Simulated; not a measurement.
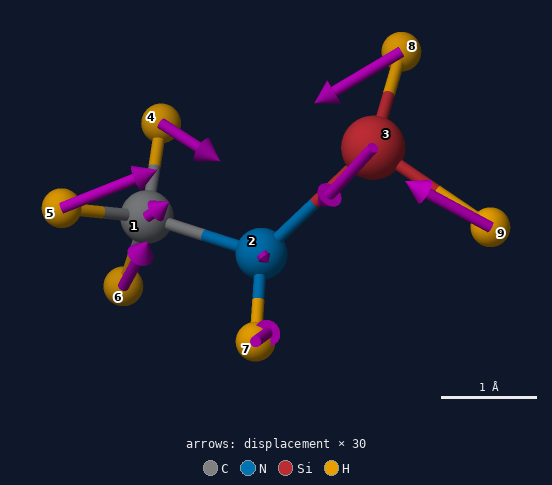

A relaxation of CH₆NSi (multiplicity 2). The starting structure is drawn; purple arrows show the displacements, magnified 30 times. The two geometries are superimposed by the best rigid fit.

A ball-and-stick model, seen at a tilt.

The start comes from PBE-D4/def2-SVP.

Computed with an electronic-structure code, UKS PBE0-D4/def2-TZVP. (force threshold 0.005 eV/Å; at most 150 steps)

What happened in the run?

Si3 moves most after the best rigid fit: 0.040 Å. Largest moves by element: Si 0.040 Å, H 0.037 Å, C 0.011 Å, N 0.004 Å. Near-neighbour distances that change, for instance: N2–Si3 1.758 → 1.721 Å, Si3–H9 1.516 → 1.494 Å, Si3–H8 1.517 → 1.496 Å, C1–H5 1.116 → 1.097 Å. The energy falls by 1.12 kcal/mol in 5 accepted moves (6 points after the start). The largest force component goes from 0.74 to 0.0042 eV/Å. The line search rejected the trial step at point 5 of the run, counted from 0.

Run time: the PBE0-D4/def2-TZVP relaxation behind this (9 atoms in its input) took 28 s on 2 threads (processor not recorded). The program was a development build.
